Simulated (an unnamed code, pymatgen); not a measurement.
**CdGa₂: diffraction from a script**

Aim: the powder lines of CdGa2, from the structure by a short script. A made-up structure: cell and coordinates come from a PBEsol relaxation of a made-up starting structure.

Library: pymatgen 2026.9.24; kinematic powder X-ray diffraction, neutral independent atoms without anomalous dispersion, Lorentz-polarisation factor of an unpolarised beam without monochromator.

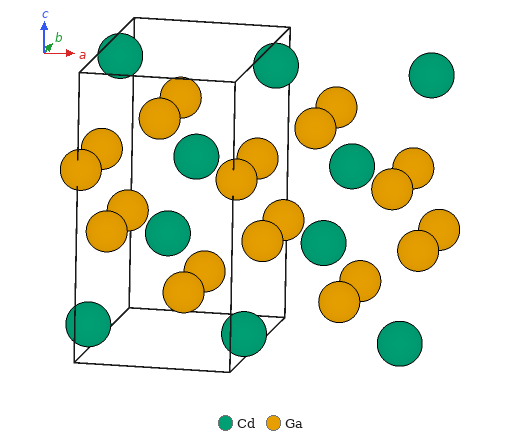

The cell (cadmium teal, gallium yellow).

## Run 1: Cu Kα1 X-rays, λ = 1.54056 Å

File sample.cif:

```cif
data_sample
_cell_length_a 4.22423
_cell_length_b 7.10441
_cell_length_c 7.88539
_cell_angle_alpha 90.0000
_cell_angle_beta 90.0000
_cell_angle_gamma 90.0000
_space_group_name_H-M_alt 'Imma'
_space_group_IT_number 74
loop_
_space_group_symop_operation_xyz
  'x,y,z'
  '-x,-y,-z'
  '-x,-y+1/2,z'
  'x,y+1/2,-z'
  'x,-y,-z'
  '-x,y,z'
  '-x,y+1/2,-z'
  'x,-y+1/2,z'
  'x+1/2,y+1/2,z+1/2'
  '-x+1/2,-y+1/2,-z+1/2'
  '-x+1/2,-y,z+1/2'
  'x+1/2,y,-z+1/2'
  'x+1/2,-y+1/2,-z+1/2'
  '-x+1/2,y+1/2,z+1/2'
  '-x+1/2,y,-z+1/2'
  'x+1/2,-y,z+1/2'
loop_
_atom_site_label
_atom_site_type_symbol
_atom_site_fract_x
_atom_site_fract_y
_atom_site_fract_z
_atom_site_occupancy
  Cd1 Cd 0.500000 0.250000 0.41510 1
  Ga1 Ga 0.000000 0.94071 0.34660 1
```

run.py:

```python
from pymatgen.analysis.diffraction.xrd import XRDCalculator
from pymatgen.io.cif import CifParser

s = CifParser("sample.cif", occupancy_tolerance=1.01).parse_structures(primitive=False)[0]
print(s.composition.formula, "|", len(s), "sites | density %.3f g/cm^3" % s.density)
calc = XRDCalculator(wavelength="CuKa1", debye_waller_factors={"Cd": 0.51, "Ga": 0.64})
pat = calc.get_pattern(s, two_theta_range=(0, 70))
print("2theta      d       I   hkl x multiplicity")
for tt, d, i, hkls in zip(pat.x, pat.d_hkls, pat.y, pat.hkls):
    if i >= 0.1:
        print("%7.3f %7.4f %7.2f  " % (tt, d, i) + " ".join("(" + " ".join(map(str, h["hkl"])) + ")x%d" % h["multiplicity"] for h in hkls))
```

```console
$ python run.py
```

```text
Cd4 Ga8 | 12 sites | density 7.069 g/cm^3
2theta      d       I   hkl x multiplicity
 16.783  5.2781    2.58  (0 1 1)x4
 23.877  3.7236    1.25  (1 0 1)x4
 25.048  3.5522    0.12  (0 2 0)x2
 33.525  2.6709   98.55  (1 1 2)x8
 33.940  2.6391   18.20  (0 2 2)x4
 34.878  2.5702  100.00  (1 2 1)x8
 36.416  2.4652   17.78  (0 1 3)x4
 39.707  2.2681   37.04  (0 3 1)x4
 40.382  2.2317   24.35  (1 0 3)x4
 42.778  2.1121   36.40  (2 0 0)x2
 46.001  1.9713   12.58  (0 0 4)x2
 46.259  1.9609    0.36  (2 1 1)x8
 48.111  1.8897   17.11  (1 2 3)x8
 49.792  1.8298    0.69  (1 3 2)x8
 51.404  1.7761    4.77  (0 4 0)x2
 51.929  1.7594   12.49  (0 3 3)x4
 52.797  1.7325    4.21  (1 1 4)x8
 53.087  1.7237    0.22  (0 2 4)x4
 55.694  1.6490    7.90  (2 2 2)x8
 56.805  1.6194    1.12  (0 4 2)x4
 57.403  1.6039    8.50  (2 1 3)x8
 57.436  1.6031    6.98  (1 4 1)x8
 59.781  1.5457   19.95  (2 3 1)x8
 60.041  1.5396    3.94  (0 1 5)x4
 62.846  1.4775    4.21  (1 0 5)x4
 64.619  1.4412    8.18  (2 0 4)x4
 65.383  1.4261   17.86  (1 3 4)x8
 66.850  1.3984    0.79  (0 5 1)x4
 68.756  1.3642    3.71  (1 2 5)x8
 69.034  1.3594    3.57  (2 4 0)x4
 69.474  1.3518    9.45  (2 3 3)x8
```

Time and hardware: 1.7 s on 4 threads of Intel(R) Xeon(R) 6975P-C (Granite Rapids), with other jobs on the host, peak memory 0.18 GiB.

31 lines are printed; the strongest is 121 at 34.88° (d = 2.570 Å).

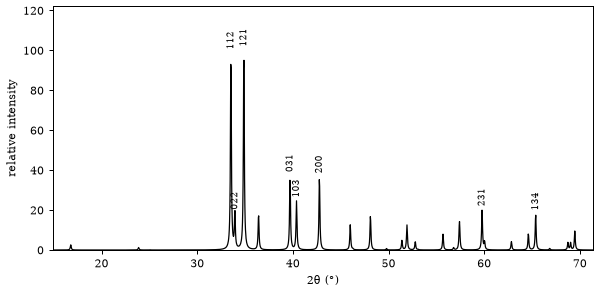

## Run 2: Cu Kα1 X-rays, λ = 1.54056 Å

Changes to sample.cif:

```diff
@@ -35,2 +35,4 @@
-  Cd1 Cd 0.500000 0.250000 0.41510 1
-  Ga1 Ga 0.000000 0.94071 0.34660 1
+  Cd1 Cd 0.500000 0.250000 0.41510 0.98
+  Ga1 Ga 0.500000 0.250000 0.41510 0.02
+  Ga2 Ga 0.000000 0.94071 0.34660 0.99
+  Cd2 Cd 0.000000 0.94071 0.34660 0.01
```

```console
$ python run.py
```

```text
Cd4 Ga8 | 12 sites | density 7.069 g/cm^3
2theta      d       I   hkl x multiplicity
 16.783  5.2781    2.36  (0 1 1)x4
 23.877  3.7236    1.07  (1 0 1)x4
 33.525  2.6709   98.42  (1 1 2)x8
 33.940  2.6391   18.21  (0 2 2)x4
 34.878  2.5702  100.00  (1 2 1)x8
 36.416  2.4652   17.54  (0 1 3)x4
 39.707  2.2681   37.30  (0 3 1)x4
 40.382  2.2317   24.76  (1 0 3)x4
 42.778  2.1121   36.57  (2 0 0)x2
 46.001  1.9713   12.67  (0 0 4)x2
 46.259  1.9609    0.33  (2 1 1)x8
 48.111  1.8897   17.37  (1 2 3)x8
 49.792  1.8298    0.78  (1 3 2)x8
 51.404  1.7761    4.73  (0 4 0)x2
 51.929  1.7594   12.44  (0 3 3)x4
 52.797  1.7325    4.11  (1 1 4)x8
 53.087  1.7237    0.24  (0 2 4)x4
 55.694  1.6490    7.90  (2 2 2)x8
 56.805  1.6194    1.11  (0 4 2)x4
 57.403  1.6039    8.39  (2 1 3)x8
 57.436  1.6031    6.90  (1 4 1)x8
 59.781  1.5457   20.09  (2 3 1)x8
 60.041  1.5396    3.95  (0 1 5)x4
 62.846  1.4775    4.19  (1 0 5)x4
 64.619  1.4412    8.23  (2 0 4)x4
 65.383  1.4261   17.91  (1 3 4)x8
 66.850  1.3984    0.82  (0 5 1)x4
 68.756  1.3642    3.66  (1 2 5)x8
 69.034  1.3594    3.54  (2 4 0)x4
 69.474  1.3518    9.41  (2 3 3)x8
```

It took 1.8 s on 4 threads of Intel(R) Xeon(R) 6975P-C (Granite Rapids) (shared host), peak memory 0.18 GiB.

30 lines are printed; the strongest is 121 at 34.88° (d = 2.570 Å), with Cd on site 1 exchanged with Ga on site 2, x = 0.02.

## Run 3: Cu Kα1 X-rays, λ = 1.54056 Å

Changes to sample.cif:

```diff
@@ -35,4 +35,4 @@
-  Cd1 Cd 0.500000 0.250000 0.41510 0.98
-  Ga1 Ga 0.500000 0.250000 0.41510 0.02
-  Ga2 Ga 0.000000 0.94071 0.34660 0.99
-  Cd2 Cd 0.000000 0.94071 0.34660 0.01
+  Cd1 Cd 0.500000 0.250000 0.41510 0.85
+  Ga1 Ga 0.500000 0.250000 0.41510 0.15
+  Ga2 Ga 0.000000 0.94071 0.34660 0.925
+  Cd2 Cd 0.000000 0.94071 0.34660 0.075
```

```console
$ python run.py
```

```text
Cd4 Ga8 | 12 sites | density 7.069 g/cm^3
2theta      d       I   hkl x multiplicity
 16.783  5.2781    1.14  (0 1 1)x4
 23.877  3.7236    0.23  (1 0 1)x4
 33.525  2.6709   97.56  (1 1 2)x8
 33.940  2.6391   18.27  (0 2 2)x4
 34.878  2.5702  100.00  (1 2 1)x8
 36.416  2.4652   16.02  (0 1 3)x4
 39.707  2.2681   39.02  (0 3 1)x4
 40.382  2.2317   27.54  (1 0 3)x4
 42.778  2.1121   37.69  (2 0 0)x2
 46.001  1.9713   13.24  (0 0 4)x2
 46.259  1.9609    0.16  (2 1 1)x8
 48.111  1.8897   19.15  (1 2 3)x8
 49.792  1.8298    1.54  (1 3 2)x8
 51.404  1.7761    4.50  (0 4 0)x2
 51.929  1.7594   12.10  (0 3 3)x4
 52.797  1.7325    3.46  (1 1 4)x8
 53.087  1.7237    0.40  (0 2 4)x4
 55.694  1.6490    7.93  (2 2 2)x8
 56.805  1.6194    1.02  (0 4 2)x4
 57.403  1.6039    7.66  (2 1 3)x8
 57.436  1.6031    6.37  (1 4 1)x8
 59.781  1.5457   21.01  (2 3 1)x8
 60.041  1.5396    4.03  (0 1 5)x4
 62.846  1.4775    4.01  (1 0 5)x4
 64.619  1.4412    8.60  (2 0 4)x4
 65.383  1.4261   18.17  (1 3 4)x8
 66.850  1.3984    1.07  (0 5 1)x4
 68.756  1.3642    3.35  (1 2 5)x8
 69.034  1.3594    3.36  (2 4 0)x4
 69.474  1.3518    9.15  (2 3 3)x8
```

Time and hardware: 1.8 s on 4 threads of Intel(R) Xeon(R) 6975P-C (Granite Rapids), on a shared host, peak memory 0.18 GiB.

30 lines are printed; the strongest is 121 at 34.88° (d = 2.570 Å), with Cd on site 1 exchanged with Ga on site 2, x = 0.15.

## Run 4: Cu Kα1 X-rays, λ = 1.54056 Å

Changes to sample.cif:

```diff
@@ -35,4 +35,4 @@
-  Cd1 Cd 0.500000 0.250000 0.41510 0.85
-  Ga1 Ga 0.500000 0.250000 0.41510 0.15
-  Ga2 Ga 0.000000 0.94071 0.34660 0.925
-  Cd2 Cd 0.000000 0.94071 0.34660 0.075
+  Cd1 Cd 0.500000 0.250000 0.41510 0.75
+  Ga1 Ga 0.500000 0.250000 0.41510 0.25
+  Ga2 Ga 0.000000 0.94071 0.34660 0.875
+  Cd2 Cd 0.000000 0.94071 0.34660 0.125
```

```console
$ python run.py
```

```text
Cd4 Ga8 | 12 sites | density 7.069 g/cm^3
2theta      d       I   hkl x multiplicity
 16.783  5.2781    0.49  (0 1 1)x4
 25.048  3.5522    0.29  (0 2 0)x2
 33.525  2.6709   96.88  (1 1 2)x8
 33.940  2.6391   18.32  (0 2 2)x4
 34.878  2.5702  100.00  (1 2 1)x8
 36.416  2.4652   14.87  (0 1 3)x4
 39.707  2.2681   40.40  (0 3 1)x4
 40.382  2.2317   29.84  (1 0 3)x4
 42.778  2.1121   38.58  (2 0 0)x2
 46.001  1.9713   13.70  (0 0 4)x2
 48.111  1.8897   20.61  (1 2 3)x8
 49.792  1.8298    2.32  (1 3 2)x8
 51.404  1.7761    4.32  (0 4 0)x2
 51.929  1.7594   11.83  (0 3 3)x4
 52.797  1.7325    2.99  (1 1 4)x8
 53.087  1.7237    0.56  (0 2 4)x4
 55.694  1.6490    7.96  (2 2 2)x8
 56.805  1.6194    0.96  (0 4 2)x4
 57.403  1.6039    7.11  (2 1 3)x8
 57.436  1.6031    5.96  (1 4 1)x8
 59.781  1.5457   21.76  (2 3 1)x8
 60.041  1.5396    4.10  (0 1 5)x4
 62.846  1.4775    3.87  (1 0 5)x4
 64.619  1.4412    8.90  (2 0 4)x4
 65.383  1.4261   18.39  (1 3 4)x8
 66.850  1.3984    1.29  (0 5 1)x4
 68.756  1.3642    3.11  (1 2 5)x8
 69.034  1.3594    3.23  (2 4 0)x4
 69.474  1.3518    8.94  (2 3 3)x8
```

Time and hardware: 1.5 s on 4 threads of Intel(R) Xeon(R) 6975P-C (Granite Rapids) (shared host), peak memory 0.18 GiB.

29 lines are printed; the strongest is 121 at 34.88° (d = 2.570 Å), with Cd on site 1 exchanged with Ga on site 2, x = 0.25.

## Run 5: Cu Kα1 X-rays, λ = 1.54056 Å

Changes to sample.cif:

```diff
@@ -35,4 +35,4 @@
-  Cd1 Cd 0.500000 0.250000 0.41510 0.75
-  Ga1 Ga 0.500000 0.250000 0.41510 0.25
-  Ga2 Ga 0.000000 0.94071 0.34660 0.875
-  Cd2 Cd 0.000000 0.94071 0.34660 0.125
+  Cd1 Cd 0.500000 0.250000 0.41510 0.7
+  Ga1 Ga 0.500000 0.250000 0.41510 0.3
+  Ga2 Ga 0.000000 0.94071 0.34660 0.85
+  Cd2 Cd 0.000000 0.94071 0.34660 0.15
```

```console
$ python run.py
```

```text
Cd4 Ga8 | 12 sites | density 7.069 g/cm^3
2theta      d       I   hkl x multiplicity
 16.783  5.2781    0.26  (0 1 1)x4
 22.533  3.9427    0.12  (0 0 2)x2
 25.048  3.5522    0.53  (0 2 0)x2
 33.525  2.6709   96.53  (1 1 2)x8
 33.940  2.6391   18.35  (0 2 2)x4
 34.878  2.5702  100.00  (1 2 1)x8
 36.416  2.4652   14.30  (0 1 3)x4
 39.707  2.2681   41.12  (0 3 1)x4
 40.382  2.2317   31.04  (1 0 3)x4
 42.778  2.1121   39.04  (2 0 0)x2
 46.001  1.9713   13.93  (0 0 4)x2
 48.111  1.8897   21.37  (1 2 3)x8
 49.792  1.8298    2.78  (1 3 2)x8
 50.212  1.8154    0.15  (2 2 0)x4
 51.404  1.7761    4.23  (0 4 0)x2
 51.929  1.7594   11.69  (0 3 3)x4
 52.797  1.7325    2.77  (1 1 4)x8
 53.087  1.7237    0.65  (0 2 4)x4
 55.694  1.6490    7.97  (2 2 2)x8
 56.805  1.6194    0.92  (0 4 2)x4
 57.403  1.6039    6.84  (2 1 3)x8
 57.436  1.6031    5.76  (1 4 1)x8
 59.781  1.5457   22.14  (2 3 1)x8
 60.041  1.5396    4.13  (0 1 5)x4
 62.846  1.4775    3.80  (1 0 5)x4
 64.619  1.4412    9.06  (2 0 4)x4
 65.383  1.4261   18.50  (1 3 4)x8
 66.850  1.3984    1.40  (0 5 1)x4
 68.756  1.3642    2.99  (1 2 5)x8
 69.034  1.3594    3.16  (2 4 0)x4
 69.474  1.3518    8.84  (2 3 3)x8
```

Time and hardware: 1.7 s on 4 threads of Intel(R) Xeon(R) 6975P-C (Granite Rapids), with other jobs on the host, peak memory 0.18 GiB.

31 lines are printed; the strongest is 121 at 34.88° (d = 2.570 Å), with Cd on site 1 exchanged with Ga on site 2, x = 0.3.

**Reading.** The cell of run 1 is orthorhombic, Imma. All indices obey h+k+l=2n, so the lattice is body-centred (I). Further conditions: hk0: k=2n (conditions on zones mark glide planes, those on rows screw axes). Absences alone leave I2mb, Im2a, Imma and Immb; intensities must choose among them.

[Logs are printed without paths, hosts, clocks, repeated set-up lines and the standing remarks that a program may print on its own settings, such as how far it seeks lower states.]

[A formula made up here can match a known compound.]
